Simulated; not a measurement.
Input of the run:

```
crystal:
  lattice:
    - [5.0149773937, 0.0, 0.0]
    - [-2.5074886968, 4.3430978224, 0.0]
    - [0.0, 0.0, 12.9130900337]
  atoms:
    - { symbol: Rb, position: [0.0, 0.0, 0.8279313024] }
    - { symbol: Rb, position: [0.0, 0.0, 0.1720686976] }
    - { symbol: Rb, position: [0.6666666667, 0.3333333333, 0.5] }
    - { symbol: Ag, position: [0.3333333333, 0.6666666667, 0.0] }
basis:
  ecutwfc: 420
kpoints:
  mp_grid: { grid: [12, 12, 4] }
  band_path:
    path:
      - [[0.0, 0.0, 0.0], [0.5, 0.0, 0.0], [0.33333333, 0.33333333, 0.0], [0.0, 0.0, 0.0], [0.0, 0.0, 0.5], [0.5, 0.0, 0.5], [0.33333333, 0.33333333, 0.5], [0.0, 0.0, 0.5]]
      - [[0.5, 0.0, 0.5], [0.5, 0.0, 0.0]]
      - [[0.33333333, 0.33333333, 0.5], [0.33333333, 0.33333333, 0.0]]
    npoints: 14
hamiltonian:
  xc: pbe
scf:
  occupations: { method: gaussian, width: 0.1 }
  n_extra_bands: 10
output:
  forces: true
  stress: true
  eigenvalues: true
  populations: true
  dos: { projected: true, de: 0.02, nscf_kmesh: { grid: [15, 15, 5] } }
  bader: true
  write_density: true
  write_potential: true
  elf: true
  volumetric_format: npy
```

Run as:
```bash
dft run input.yaml --threads 1 --pin off --max-ram 2560MiB --backend cpu --events-out ev --progress --plain --runs-dir out
```

What will the band structure and density of states look like? The path is Γ–M–K–Γ–A–L–H–A|L–M|H–K.

A metal: 2 bands cross the Fermi level along this path. At Γ the nearest levels lie 0.97 eV below and 1.25 eV above the Fermi level. The density of states at the Fermi level isn't well fixed here: it changes fast, and within 0.3 eV it runs from 1.8 to 4.7 per eV and cell. By projected weight, the states within 0.3 eV of the Fermi level are Rb 5s almost alone.

The structure is an invented one, so it need not be a known or stable phase.

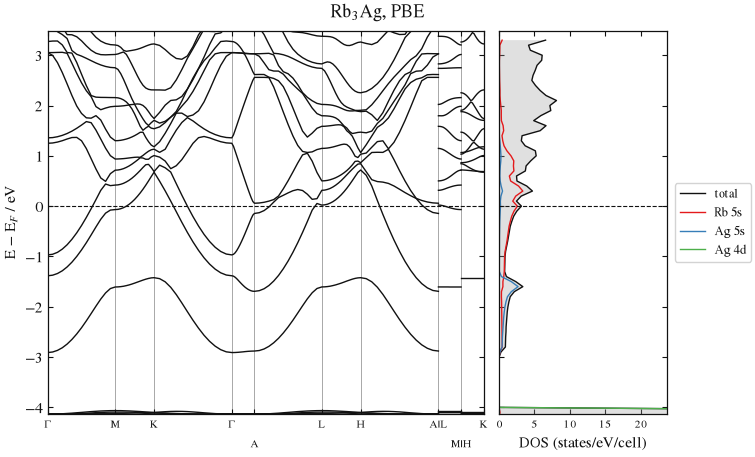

Band structure and density of states. Energies are counted from the Fermi level. The partial curves are projected on Löwdin-orthogonalised atomic shells; they sum to less than the total at higher energies, where shells without a projector contribute.

Run time: the PBE single point behind this (4 atoms in its input) needed 1.9 min on one thread of Intel Xeon Platinum 8375C (Ice Lake), with a peak memory of 1 GiB. The host was shared, and the program was a development build.
